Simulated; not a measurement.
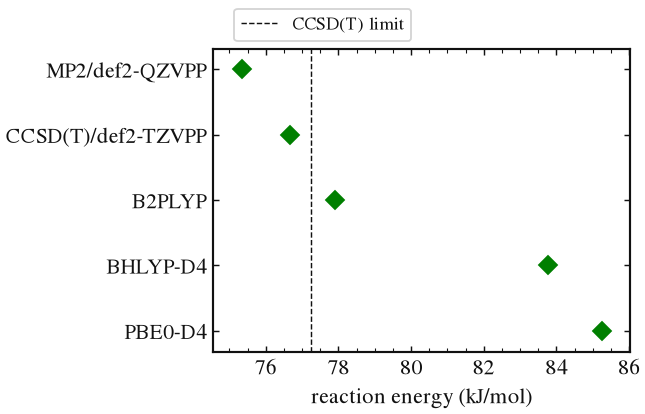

Electronic reaction energy of MgBrCl ([Cl][Mg][Br]) + CH₄O (CO) → CH₃BrMgO (C[O][Mg][Br]) + HCl (Cl) (SMILES in brackets) at several levels (functionals in def2-TZVPP unless a basis is named), isolated molecules at PBE0-D4 triple-zeta geometries, minima by their frequencies, no zero-point or thermal terms. The line is frozen-core CCSD(T) at the basis limit (MP2 extrapolated from triple and quadruple zeta, plus CCSD(T) less MP2 in a smaller set). B2PLYP holds a correlation term that converges slowly with the basis, so part of the distance to the limit is basis error. No dispersion term is added to B2PLYP. The distance of MP2/def2-QZVPP and CCSD(T)/def2-TZVPP to the limit includes basis error.

> Which level comes closest to the line (CCSD(T) limit), and which misses most?

Closest CCSD(T)/def2-TZVPP (76.7 kJ/mol), against 77.2 kJ/mol; farthest PBE0-D4 (85.2 kJ/mol).

> Give the values.

```
             level  kJ/mol  less CCSD(T) limit
    MP2/def2-QZVPP    75.3                −1.9
CCSD(T)/def2-TZVPP    76.7                −0.6
            B2PLYP    77.9                 0.7
          BHLYP-D4    83.8                 6.5
           PBE0-D4    85.2                 8.0
     CCSD(T) limit    77.2                 0.0
```

Caveats: no scalar relativity up to krypton; outer-core shells are correlated without core-valence functions, which makes the correlated values less sure; one conformer of each flexible molecule.
